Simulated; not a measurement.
```xyz
12

Al   -1.0417    0.3591    0.1255
Cl    0.4038   -1.2676    1.2292
C    -1.7182   -0.5202   -1.4598
Cl   -2.2999    1.0536    1.6636
Si    1.9567    0.1459    0.9060
H     0.3593    1.1626    0.0735
Cl    1.8896    1.7949    2.0747
Cl    3.4721   -0.9504    1.7539
Cl    2.5610    0.3104   -1.0233
H    -2.3374    0.1627   -2.0485
H    -2.3409   -1.3794   -1.1961
H    -0.9045   -0.8716   -2.0989
```

A transition-state structure; geometry: PBE0-D4/def2-TZVP.

Computed with RKS PBE0-D4/def2-TZVPP.

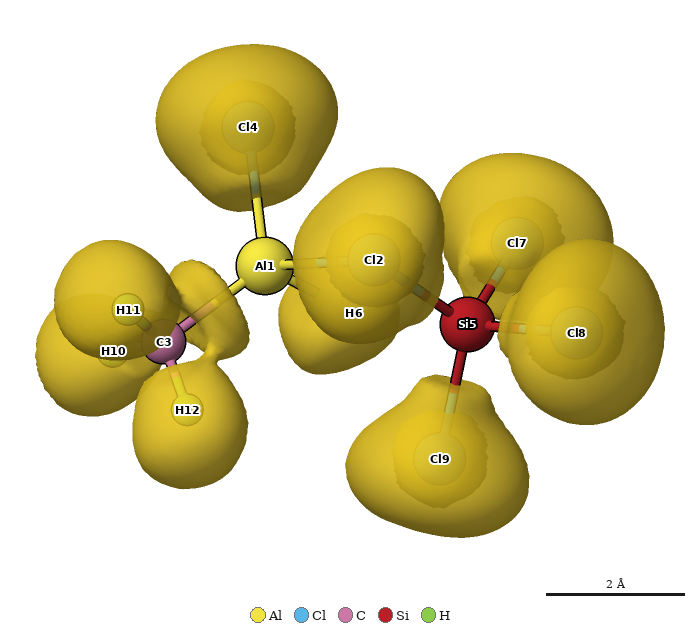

CH₄AlCl₅Si. Isosurface of the ELF at 0.75 (yellow), seen at a tilt. Only the valence region is drawn (cores and ρ < 0.01 e/Å³ removed).

Q: Describe the localisation domains.

A: The ELF exceeds this value in one region around a hydrogen nucleus, five regions on Cl in which the atom's valence shell and bonds are merged and one joined region spread over several atoms (C, H), in which their bonds and any lone pairs are merged. Along the contacts the grid gives the following. C–Al (1.94 Å): the ELF peaks at about 0.95 between the atoms: a polar covalent bond. Si–Cl (2.02 Å): the ELF peaks at about 0.85 between the atoms, as expected for a polar covalent bond.

Cost: the PBE0-D4/def2-TZVPP run behind this (12 atoms in its input) needed 4.5 s of wall time on one NVIDIA H100 GPU, with 4 threads of AMD EPYC 7R13. Command: `dft run in.yaml --threads 4 --pin off --events-out ev --progress --plain --max-ram 66560MiB --backend cuda --devices 0, --max-vram 37GiB`. The host and GPU were shared, and the program was a development build.
